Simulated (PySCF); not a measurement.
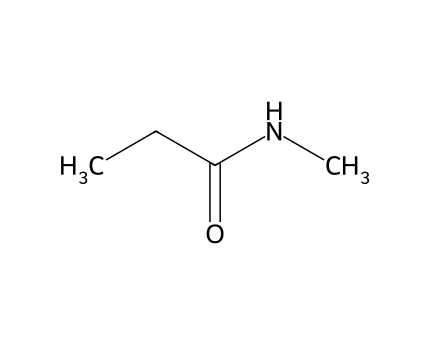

Source: calculation with PySCF.

Skeletal drawing of a molecule.

**Give its SMILES.**

CCC(=O)NC

**What is the molecular formula?**

C4H9NO.

The PBE0-D3(BJ)/def2-TZVP geometry optimisation behind this (15 atoms in its input) took 4.1 min of wall time on one thread of Arm Neoverse V1, with a peak memory of 1.1 GiB. The host was shared with other jobs.
